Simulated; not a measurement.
Si: molecular dynamics (part 1 of 5)

The run: molecular dynamics of Si (defect cell, 17 atoms in the cell). Method and program: DFT PBE, scalar-relativistic, plane waves, PAW, PAW set soft_1, no spin polarisation.

It belongs to a series of runs on one base structure; here: dynamics from the start.

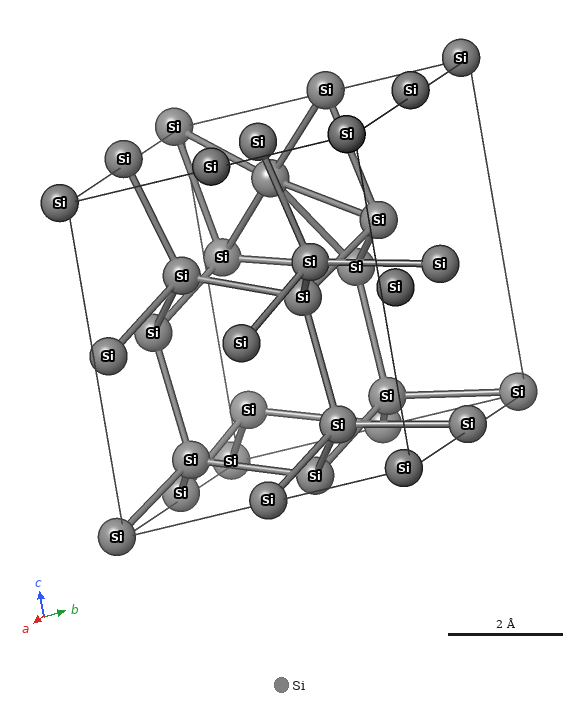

Figure 1. The structure as given in the input (ball-and-stick view of the cell of the calculation, seen slightly off an axis). An atom can appear more than once, as a periodic image.

### Summary

```tsv
quantity	value
outcome	finished
mean temperature over the second half	640 K
trajectory	220 steps, 440 fs
ensemble	nve
temperature in the input	1200.0 K
time step	2 fs
electrons treated	68
potential energy (free energy of the electrons) (last step)	−10802.9410 eV
Fermi energy (last step)	7.203 eV
largest force (length of the vector) (last step)	2.727 eV/Å
hardware	1 thread of Arm Neoverse V1, 24 GiB of memory available, shared host
wall time	16 min
peak memory	0.57 GiB
```

### Remarks

The k-point mesh is coarse for a cell of this size, so the results may not be converged. So short a trajectory is not equilibrated.

### Input
```yaml
crystal:
  lattice:
    - [0.0, 5.43, 5.43]
    - [5.43, 0.0, 5.43]
    - [5.43, 5.43, 0.0]
  atoms:
    - { symbol: Si, position: [0.0078883, -0.02187855, 0.00744693] }
    - { symbol: Si, position: [0.11812322, 0.11208475, 0.15676012] }
    - { symbol: Si, position: [-0.0664087, 0.02190143, 0.52238953] }
    - { symbol: Si, position: [0.11813789, 0.11177361, 0.61358179] }
    - { symbol: Si, position: [0.00795412, 0.50598807, 0.00772465] }
    - { symbol: Si, position: [0.17403504, 0.60841527, 0.10889816] }
    - { symbol: Si, position: [0.00802386, 0.50628062, 0.47857536] }
    - { symbol: Si, position: [0.11814565, 0.65628805, 0.61321661] }
    - { symbol: Si, position: [0.49006495, -0.00366922, 0.01705284] }
    - { symbol: Si, position: [0.63649681, 0.11239407, 0.12560366] }
    - { symbol: Si, position: [0.49005727, -0.00380211, 0.49661766] }
    - { symbol: Si, position: [0.55040978, 0.14977967, 0.64986011] }
    - { symbol: Si, position: [0.55232801, 0.48248779, -0.01733356] }
    - { symbol: Si, position: [0.63659529, 0.62532273, 0.12566087] }
    - { symbol: Si, position: [0.49003441, 0.51694611, 0.4966113] }
    - { symbol: Si, position: [0.63669103, 0.62525313, 0.61256697] }
    - { symbol: Si, position: [0.08734178, 0.30453719, 0.80392099] }
basis:
  ecutwfc: 420.0
kpoints:
  mp_grid: { grid: [2, 2, 2] }
hamiltonian:
  xc: pbe
  pseudopotentials: { kind: paw, paw: { folder: soft_1 } }
scf:
  occupations: { method: fermi_dirac, width: 0.02 }
  lower_state_search: "off"
md:
  timestep: 2
  n_steps: 220
  ensemble: nve
  temperature: 1200.0
  initial_velocities: maxwell_boltzmann
  seed: 706729
```

Launched with:
```bash
dft run input.yaml --threads 1 --pin off --max-ram 3072MiB --backend cpu --events-out ev --progress --plain --runs-dir out
```

### What the program printed
```
Warning: md: disabling space-group detection — thermal motion breaks the input geometry's symmetry, so no spatial operation reduces the k-mesh or symmetrises the density; time reversal is kept, so that k and −k are solved as one point where they differ and the mesh holds both, and exact exchange and, on two spinor components, a DFT+U term hold to it where the run has them: on two components no moment then forms, and a state that bears one, which a typed moment (crystal.atoms[].spin; refused beside efield: under a hybrid functional) reaches, can lie lower, under hf by electronvolts; crystal.symmetry.detect: false (a key that needs symmetry detection or time reversal refuses this as the deck is read) with time_reversal: false beside it drops time reversal too
Engine: dft, aarch64-unknown-linux-gnu
Pseudopotentials: kind: paw
Pseudopotential: Si, paw, valence charge 4, recommended cutoff 420 eV (normal), [file]
Functional definition: PBE
  parameter kappa = 0.804
  parameter beta = 0.06672455060314922
  exchange = pbe_x(kappa = kappa, mu = beta*pi^2/3)
  correlation = pbe_c(beta = beta)
Crystal: 17 atoms, lattice volume = 320.206 Å³
Basis set: ecut = 420 eV, 6231 PW (Γ), exchange–correlation on 108×108×108 points (8 copies of the dense FFT grid, shifted against one another)
Bands: 51, of which v1, the nominal top of the filled ones, is band 34 counted from 1 (33 counted from 0)
Symmetry: 1 space group operations
k-points: 8
Non-local potential: Si, projectors of the file, l = 0: 2, l = 1: 2, l = 2: 1
PAW form: soft (Blöchl's): semilocal exchange-correlation on the pseudo side does not see the compensation charge
PAW one-centre angular grid: Si, 110 points (default); XC on 64 Gauss nodes
Initial density: superposition of atomic densities (chi_scale 0.1, normalization cell)
Initial wavefunctions: pseudopotential atomic-orbital guess
Functional: x = pbe(κ = 0.804, μ = 0.2195149727645171), c = pbe(β = 0.06672455060314922)
SCF iter   1: F=—  HF=-10805.878174 eV  |F-HF|=—  |Δ(HF+E_count)|=         —  Δρ=4.51e-2  dr2=6.68e0  ethr=3.10e-3  ⟨swp⟩=8.4  Hψ=2321  notcnv=0  defer=33
preconditioner: auto → Resta (q_TF=auto, 2.107 Å⁻¹)  ε∞=5.5  [insulator: Δε(μ)=0.359 eV  Ē_g=8.067 eV  σ=0.020 eV  W_gap=1.00  n_scr=58 (ndim 8)  ℏωp=17.1 eV  f_vac=0.000  D(μ)=0.01/eV (n_scr^D=0)  ε∞_Penn≈5.5]
SCF iter   2: F=—  HF=-10804.732076 eV  |F-HF|=—  |Δ(HF+E_count)|=    1.15e0  Δρ=2.59e-2  dr2=2.13e0  ethr=3.10e-3  ⟨swp⟩=2.5  Hψ=527  notcnv=0  defer=69
SCF iter   3: F=—  HF=-10804.244099 eV  |F-HF|=—  |Δ(HF+E_count)|=   4.88e-1  Δρ=2.55e-3  dr2=3.80e-2  ethr=3.10e-3  ⟨swp⟩=3.0  Hψ=658  notcnv=0  defer=69
SCF iter   4: F=—  HF=-10804.253633 eV  |F-HF|=—  |Δ(HF+E_count)|=   9.53e-3  Δρ=1.18e-3  dr2=5.54e-3  ethr=5.58e-5  ⟨swp⟩=3.4  Hψ=583  notcnv=0  defer=78
SCF iter   5: F=—  HF=-10804.258990 eV  |F-HF|=—  |Δ(HF+E_count)|=   5.36e-3  Δρ=2.05e-4  dr2=4.64e-4  ethr=8.15e-6  ⟨swp⟩=2.0  Hψ=644  notcnv=0  defer=78
SCF iter   6: F=—  HF=-10804.259128 eV  |F-HF|=—  |Δ(HF+E_count)|=   1.38e-4  Δρ=4.72e-5  dr2=8.22e-6  ethr=6.83e-7  ⟨swp⟩=2.0  Hψ=502  notcnv=0  defer=78
SCF iter   7: F=—  HF=-10804.259098 eV  |F-HF|=—  |Δ(HF+E_count)|=   3.01e-5  Δρ=9.88e-6  dr2=6.88e-7  ethr=1.21e-8  ⟨swp⟩=2.0  Hψ=680  notcnv=0  defer=78
SCF iter   8: F=—  HF=-10804.259099 eV  |F-HF|=—  |Δ(HF+E_count)|=   3.19e-7  Δρ=2.56e-6  dr2=4.91e-8  ethr=1.01e-9  ⟨swp⟩=2.0  Hψ=517  notcnv=0  defer=78
SCF iter   9: F=-10804.259099 eV  HF=-10804.259099 eV  |F-HF|=1.02e-9  |Δ(HF+E_count)|=   3.09e-8  Δρ=8.07e-7  dr2=4.41e-9  ethr=2.50e-11  ⟨swp⟩=5.0  Hψ=1315  notcnv=0
SCF 1 converged in 9 iterations: F = -10804.259099 eV  dr2 = 4.41e-9
  greatest PAW one-centre occupation: 0.685 electrons in one spin orbital (limit 2), on the Si atom at site 16 (counted from 0), in its partial waves of l = 0
md step     0: t =     0.00 fs  T =  1200.0 K  F+E_penalty+E_count = -10804.25909866 eV  E_kin = 2.481792 eV  conserved = -10801.77730668 eV  (9 SCF iters)
Initial density: handed on by an earlier stage of this run
Initial wavefunctions: those handed on with the density
iter 1 solved again at ethr=1.83e-5 eV; its pass at ethr=3.10e-3 eV (dr2=1.24e-2 eV) is discarded
SCF iter   1: F=—  HF=-10804.220393 eV  |F-HF|=—  |Δ(HF+E_count)|=         —  Δρ=1.87e-3  dr2=1.61e-2  ethr=1.83e-5  ⟨swp⟩=7.6  Hψ=2597  notcnv=0  defer=6
eigensolver tolerance schedule calibrated: the retry pair's looser diagonalisation under-reported the residual by θ = 0.23 (0.10/decade); ethr = c·dr2/N_el runs at the constant in force after the calibration composes with the one it found (an armed cap, an earlier calibration), c = 9.5e-2
preconditioner: auto → Resta (q_TF=auto, 2.107 Å⁻¹)  ε∞=5.7  [insulator: Δε(μ)=0.115 eV  Ē_g=7.933 eV  σ=0.020 eV  W_gap=0.89  n_scr=58 (ndim 8)  ℏωp=17.1 eV  f_vac=0.000  D(μ)=2.00/eV (n_scr^D=8)  ε∞_Penn≈5.7]
SCF iter   2: F=—  HF=-10804.216958 eV  |F-HF|=—  |Δ(HF+E_count)|=   3.44e-3  Δρ=9.54e-4  dr2=2.92e-3  ethr=1.83e-5  ⟨swp⟩=3.6  Hψ=653  notcnv=0  defer=1
SCF iter   3: F=—  HF=-10804.216327 eV  |F-HF|=—  |Δ(HF+E_count)|=   6.31e-4  Δρ=1.84e-4  dr2=8.94e-5  ethr=4.09e-6  ⟨swp⟩=3.0  Hψ=656  notcnv=0  defer=1
SCF iter   4: F=—  HF=-10804.216319 eV  |F-HF|=—  |Δ(HF+E_count)|=   7.39e-6  Δρ=3.65e-5  dr2=5.87e-6  ethr=1.26e-7  ⟨swp⟩=2.9  Hψ=674  notcnv=0  defer=1
SCF iter   5: F=—  HF=-10804.216283 eV  |F-HF|=—  |Δ(HF+E_count)|=   3.60e-5  Δρ=8.49e-6  dr2=5.45e-7  ethr=8.24e-9  ⟨swp⟩=2.2  Hψ=560  notcnv=0  defer=1
SCF iter   6: F=—  HF=-10804.216283 eV  |F-HF|=—  |Δ(HF+E_count)|=   6.83e-8  Δρ=2.83e-6  dr2=3.32e-8  ethr=7.65e-10  ⟨swp⟩=2.1  Hψ=611  notcnv=0  defer=1
SCF iter   7: F=-10804.216283 eV  HF=-10804.216283 eV  |F-HF|=7.28e-12  |Δ(HF+E_count)|=   2.79e-8  Δρ=6.21e-7  dr2=2.66e-9  ethr=2.39e-11  ⟨swp⟩=4.5  Hψ=1264  notcnv=0
SCF 2 converged in 7 iterations: F = -10804.216283 eV  dr2 = 2.66e-9
md step     1: t =     2.00 fs  T =  1179.5 K  F+E_penalty+E_count = -10804.21628335 eV  E_kin = 2.439304 eV  conserved = -10801.77697899 eV  (7 SCF iters)
[... from here on the SCF iterations and repeated set-up lines of each step are left out, up to the last step ...]
SCF 3 converged in 7 iterations: F = -10804.087731 eV  dr2 = 2.83e-9
md step     2: t =     4.00 fs  T =  1117.8 K  F+E_penalty+E_count = -10804.08773065 eV  E_kin = 2.311726 eV  conserved = -10801.77600420 eV  (7 SCF iters)
md step     3: t =     6.00 fs  T =  1022.4 K  F+E_penalty+E_count = -10803.88887869 eV  E_kin = 2.114390 eV  conserved = -10801.77448823 eV  (7 SCF iters)
md step     4: t =     8.00 fs  T =   904.7 K  F+E_penalty+E_count = -10803.64372708 eV  E_kin = 1.871117 eV  conserved = -10801.77260989 eV  (7 SCF iters)
md step     5: t =    10.00 fs  T =   779.1 K  F+E_penalty+E_count = -10803.38194418 eV  E_kin = 1.611328 eV  conserved = -10801.77061626 eV  (4 SCF iters)
md step     6: t =    12.00 fs  T =   660.5 K  F+E_penalty+E_count = -10803.13489865 eV  E_kin = 1.366096 eV  conserved = -10801.76880308 eV  (4 SCF iters)
md step     7: t =    14.00 fs  T =   562.6 K  F+E_penalty+E_count = -10802.93104005 eV  E_kin = 1.163581 eV  conserved = -10801.76745874 eV  (3 SCF iters)
md step     8: t =    16.00 fs  T =   495.4 K  F+E_penalty+E_count = -10802.79142727 eV  E_kin = 1.024632 eV  conserved = -10801.76679525 eV  (3 SCF iters)
md step     9: t =    18.00 fs  T =   464.0 K  F+E_penalty+E_count = -10802.72643567 eV  E_kin = 0.959543 eV  conserved = -10801.76689252 eV  (3 SCF iters)
md step    10: t =    20.00 fs  T =   467.5 K  F+E_penalty+E_count = -10802.73451191 eV  E_kin = 0.966838 eV  conserved = -10801.76767382 eV  (6 SCF iters)
md step    11: t =    22.00 fs  T =   500.1 K  F+E_penalty+E_count = -10802.80330903 eV  E_kin = 1.034376 eV  conserved = -10801.76893283 eV  (4 SCF iters)
md step    12: t =    24.00 fs  T =   552.4 K  F+E_penalty+E_count = -10802.91281650 eV  E_kin = 1.142418 eV  conserved = -10801.77039874 eV  (3 SCF iters)
md step    13: t =    26.00 fs  T =   613.0 K  F+E_penalty+E_count = -10803.03955355 eV  E_kin = 1.267749 eV  conserved = -10801.77180481 eV  (3 SCF iters)
md step    14: t =    28.00 fs  T =   671.0 K  F+E_penalty+E_count = -10803.16075397 eV  E_kin = 1.387813 eV  conserved = -10801.77294073 eV  (3 SCF iters)
md step    15: t =    30.00 fs  T =   717.6 K  F+E_penalty+E_count = -10803.25771230 eV  E_kin = 1.484030 eV  conserved = -10801.77368204 eV  (3 SCF iters)
md step    16: t =    32.00 fs  T =   746.5 K  F+E_penalty+E_count = -10803.31789203 eV  E_kin = 1.543908 eV  conserved = -10801.77398386 eV  (3 SCF iters)
md step    17: t =    34.00 fs  T =   755.2 K  F+E_penalty+E_count = -10803.33578049 eV  E_kin = 1.561917 eV  conserved = -10801.77386381 eV  (4 SCF iters)
md step    18: t =    36.00 fs  T =   744.3 K  F+E_penalty+E_count = -10803.31268633 eV  E_kin = 1.539296 eV  conserved = -10801.77339008 eV  (4 SCF iters)
md step    19: t =    38.00 fs  T =   717.1 K  F+E_penalty+E_count = -10803.25568693 eV  E_kin = 1.483015 eV  conserved = -10801.77267181 eV  (3 SCF iters)
md step    20: t =    40.00 fs  T =   678.9 K  F+E_penalty+E_count = -10803.17587888 eV  E_kin = 1.404026 eV  conserved = -10801.77185270 eV  (7 SCF iters)
md step    21: t =    42.00 fs  T =   635.9 K  F+E_penalty+E_count = -10803.08612819 eV  E_kin = 1.315047 eV  conserved = -10801.77108160 eV  (3 SCF iters)
md step    22: t =    44.00 fs  T =   593.9 K  F+E_penalty+E_count = -10802.99871658 eV  E_kin = 1.228239 eV  conserved = -10801.77047731 eV  (4 SCF iters)
md step    23: t =    46.00 fs  T =   557.7 K  F+E_penalty+E_count = -10802.92344065 eV  E_kin = 1.153337 eV  conserved = -10801.77010385 eV  (3 SCF iters)
md step    24: t =    48.00 fs  T =   530.2 K  F+E_penalty+E_count = -10802.86656745 eV  E_kin = 1.096609 eV  conserved = -10801.76995831 eV  (4 SCF iters)
md step    25: t =    50.00 fs  T =   512.9 K  F+E_penalty+E_count = -10802.83077136 eV  E_kin = 1.060780 eV  conserved = -10801.76999137 eV  (4 SCF iters)
md step    26: t =    52.00 fs  T =   505.6 K  F+E_penalty+E_count = -10802.81579191 eV  E_kin = 1.045650 eV  conserved = -10801.77014173 eV  (3 SCF iters)
md step    27: t =    54.00 fs  T =   507.2 K  F+E_penalty+E_count = -10802.81932754 eV  E_kin = 1.048969 eV  conserved = -10801.77035830 eV  (4 SCF iters)
md step    28: t =    56.00 fs  T =   516.0 K  F+E_penalty+E_count = -10802.83780153 eV  E_kin = 1.067185 eV  conserved = -10801.77061646 eV  (4 SCF iters)
md step    29: t =    58.00 fs  T =   529.9 K  F+E_penalty+E_count = -10802.86674634 eV  E_kin = 1.095825 eV  conserved = -10801.77092141 eV  (4 SCF iters)
md step    30: t =    60.00 fs  T =   546.1 K  F+E_penalty+E_count = -10802.90080061 eV  E_kin = 1.129517 eV  conserved = -10801.77128349 eV  (6 SCF iters)
md step    31: t =    62.00 fs  T =   561.8 K  F+E_penalty+E_count = -10802.93364347 eV  E_kin = 1.161947 eV  conserved = -10801.77169612 eV  (4 SCF iters)
md step    32: t =    64.00 fs  T =   573.5 K  F+E_penalty+E_count = -10802.95819769 eV  E_kin = 1.186075 eV  conserved = -10801.77212239 eV  (4 SCF iters)
md step    33: t =    66.00 fs  T =   577.7 K  F+E_penalty+E_count = -10802.96724415 eV  E_kin = 1.194744 eV  conserved = -10801.77250049 eV  (3 SCF iters)
md step    34: t =    68.00 fs  T =   571.3 K  F+E_penalty+E_count = -10802.95437660 eV  E_kin = 1.181613 eV  conserved = -10801.77276357 eV  (4 SCF iters)
md step    35: t =    70.00 fs  T =   552.3 K  F+E_penalty+E_count = -10802.91508663 eV  E_kin = 1.142235 eV  conserved = -10801.77285193 eV  (4 SCF iters)
md step    36: t =    72.00 fs  T =   519.8 K  F+E_penalty+E_count = -10802.84771372 eV  E_kin = 1.074985 eV  conserved = -10801.77272909 eV  (4 SCF iters)
md step    37: t =    74.00 fs  T =   474.7 K  F+E_penalty+E_count = -10802.75405482 eV  E_kin = 0.981668 eV  conserved = -10801.77238644 eV  (4 SCF iters)
md step    38: t =    76.00 fs  T =   419.6 K  F+E_penalty+E_count = -10802.63956671 eV  E_kin = 0.867738 eV  conserved = -10801.77182904 eV  (4 SCF iters)
md step    39: t =    78.00 fs  T =   358.9 K  F+E_penalty+E_count = -10802.51326476 eV  E_kin = 0.742189 eV  conserved = -10801.77107559 eV  (5 SCF iters)
md step    40: t =    80.00 fs  T =   298.3 K  F+E_penalty+E_count = -10802.38723144 eV  E_kin = 0.617024 eV  conserved = -10801.77020703 eV  (6 SCF iters)
md step    41: t =    82.00 fs  T =   244.6 K  F+E_penalty+E_count = -10802.27527112 eV  E_kin = 0.505914 eV  conserved = -10801.76935705 eV  (4 SCF iters)
md step    42: t =    84.00 fs  T =   204.1 K  F+E_penalty+E_count = -10802.19083553 eV  E_kin = 0.422167 eV  conserved = -10801.76866901 eV  (4 SCF iters)
md step    43: t =    86.00 fs  T =   182.1 K  F+E_penalty+E_count = -10802.14479423 eV  E_kin = 0.376533 eV  conserved = -10801.76826135 eV  (3 SCF iters)
md step    44: t =    88.00 fs  T =   181.5 K  F+E_penalty+E_count = -10802.14358507 eV  E_kin = 0.375386 eV  conserved = -10801.76819933 eV  (4 SCF iters)
md step    45: t =    90.00 fs  T =   202.9 K  F+E_penalty+E_count = -10802.18818419 eV  E_kin = 0.419703 eV  conserved = -10801.76848119 eV  (4 SCF iters)
md step    46: t =    92.00 fs  T =   244.2 K  F+E_penalty+E_count = -10802.27410858 eV  E_kin = 0.505063 eV  conserved = -10801.76904513 eV  (3 SCF iters)
md step    47: t =    94.00 fs  T =   301.0 K  F+E_penalty+E_count = -10802.39235770 eV  E_kin = 0.622567 eV  conserved = -10801.76979098 eV  (3 SCF iters)
md step    48: t =    96.00 fs  T =   367.6 K  F+E_penalty+E_count = -10802.53095385 eV  E_kin = 0.760344 eV  conserved = -10801.77060954 eV  (3 SCF iters)
md step    49: t =    98.00 fs  T =   437.7 K  F+E_penalty+E_count = -10802.67665578 eV  E_kin = 0.905253 eV  conserved = -10801.77140259 eV  (3 SCF iters)
md step    50: t =   100.00 fs  T =   505.0 K  F+E_penalty+E_count = -10802.81652978 eV  E_kin = 1.044443 eV  conserved = -10801.77208668 eV  (6 SCF iters)
md step    51: t =   102.00 fs  T =   564.1 K  F+E_penalty+E_count = -10802.93926592 eV  E_kin = 1.166660 eV  conserved = -10801.77260548 eV  (4 SCF iters)
md step    52: t =   104.00 fs  T =   610.7 K  F+E_penalty+E_count = -10803.03606637 eV  E_kin = 1.263104 eV  conserved = -10801.77296236 eV  (4 SCF iters)
md step    53: t =   106.00 fs  T =   641.9 K  F+E_penalty+E_count = -10803.10078746 eV  E_kin = 1.327593 eV  conserved = -10801.77319467 eV  (5 SCF iters)
md step    54: t =   108.00 fs  T =   655.8 K  F+E_penalty+E_count = -10803.12965168 eV  E_kin = 1.356354 eV  conserved = -10801.77329802 eV  (5 SCF iters)
md step    55: t =   110.00 fs  T =   651.9 K  F+E_penalty+E_count = -10803.12135871 eV  E_kin = 1.348141 eV  conserved = -10801.77321775 eV  (5 SCF iters)
md step    56: t =   112.00 fs  T =   630.9 K  F+E_penalty+E_count = -10803.07771795 eV  E_kin = 1.304809 eV  conserved = -10801.77290922 eV  (5 SCF iters)
md step    57: t =   114.00 fs  T =   595.6 K  F+E_penalty+E_count = -10803.00416084 eV  E_kin = 1.231791 eV  conserved = -10801.77237022 eV  (5 SCF iters)
md step    58: t =   116.00 fs  T =   550.3 K  F+E_penalty+E_count = -10802.90971147 eV  E_kin = 1.138078 eV  conserved = -10801.77163354 eV  (5 SCF iters)
md step    59: t =   118.00 fs  T =   500.7 K  F+E_penalty+E_count = -10802.80640058 eV  E_kin = 1.035629 eV  conserved = -10801.77077156 eV  (4 SCF iters)
```
